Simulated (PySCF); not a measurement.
## Electronic structure of C₄H₁₀S in real space

Input file:

```
{"job": {"kind": "uv", "xc": "CAM-B3LYP", "basis": "def2-SVPD", "nstates": 8, "ntriplets": 3}, "charge": 0, "multiplicity": 1}
C     -1.693348    -0.632298     0.333172
C     -0.813225     0.554177    -0.044919
C      0.520677     0.128293    -0.650236
C      1.432505    -0.596167     0.325371
S      1.384120     1.600227    -1.337579
H     -2.666809    -0.279497     0.664809
H     -1.839185    -1.288130    -0.522359
H     -1.249263    -1.209096     1.140269
H     -1.341876     1.174919    -0.772138
H     -0.625566     1.167196     0.840942
H      0.346685    -0.492705    -1.533001
H      1.008590    -1.560704     0.594706
H      2.408751    -0.764756    -0.123677
H      1.565037    -0.007155     1.231658
H      1.558494     2.213685    -0.168930
```

Command:

```sh
OMP_NUM_THREADS=1 python probes_run.py task.json out
```

Geometry: GFN2-xTB.

Theory: CAM-B3LYP/def2-SVPD, SCF density, gas phase (PySCF 2.14.0).

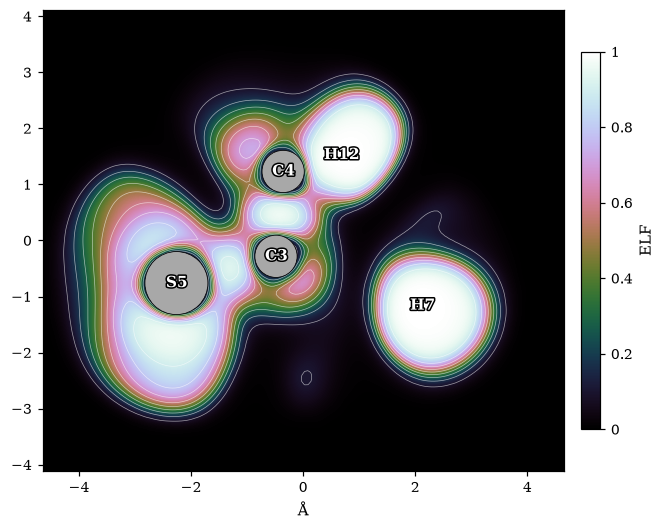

Figure 1. Electron localisation function on the plane of atoms C4, C3 and S5. Grey discs cover the atomic cores.

What does the map show?

The section cuts through C, S and H sites.
C–C (1.52 Å): the ELF peaks at about 0.95 between the atoms, as expected for a shared electron pair.
C–S (1.84 Å): the ELF peaks at about 0.95 between the atoms (a covalent bond).
C–H (1.09 Å): the ELF climbs to about 1 towards the hydrogen, as it does in any bond to H: an ordinary covalent bond to hydrogen.
The ELF also peaks beside S5, away from the bonds: lone-pair regions.

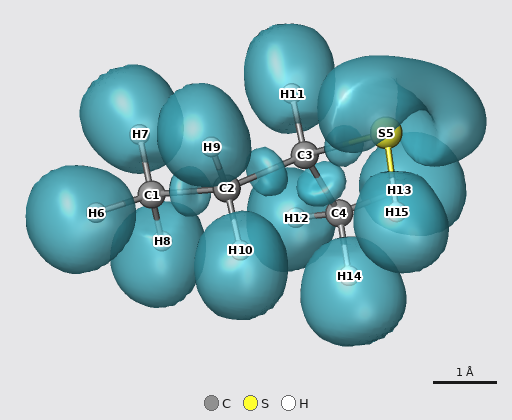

Figure 2. Isosurface of the ELF at 0.85 (cyan), seen from one side. Only the valence region is drawn (cores and ρ < 0.01 e/Å³ removed).

Where are the electrons localised?

At this value the surface marks out three regions between bonded C–C atoms (shared pairs), one region between bonded C–S atoms (shared pairs), ten regions around hydrogen nuclei and one region wrapped around S (its lone pairs, merged into a ring or cap).

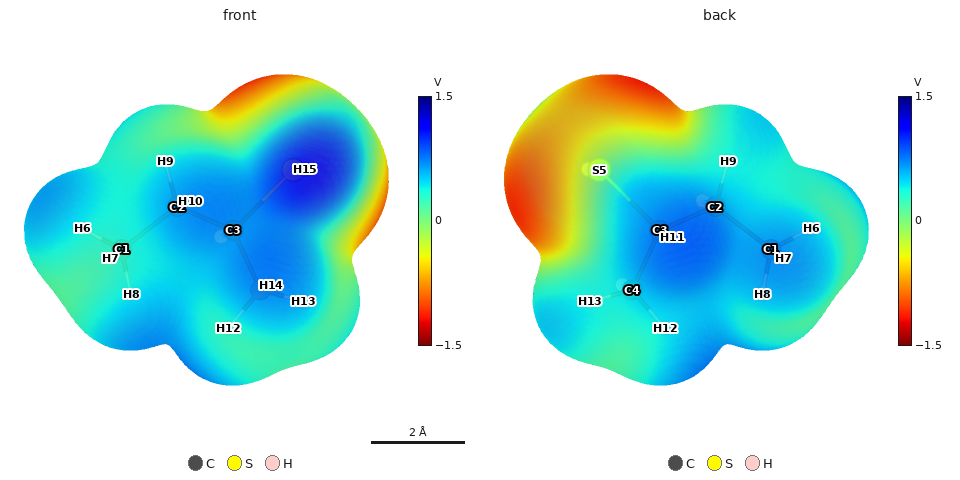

Figure 3. The electrostatic potential painted on the density surface at 0.002 e/bohr³, seen from the front and from behind; the colour scale runs from red (negative) to blue (positive).

Where is the surface potential most negative and most positive?

The most negative region (about −1.1 V, or −25 kcal/mol for a unit charge) lies over S5, the most positive (about +1.1 V, or +25 kcal/mol for a unit charge) over H15.

What dipole moment does the calculation give?

Its dipole moment is 1.85 D.

The TDDFT CAM-B3LYP/def2-SVPD run behind this (15 atoms in its input) took 26 s on one thread of Arm Neoverse V2, with a peak memory of 0.81 GiB. The host was shared with other jobs.
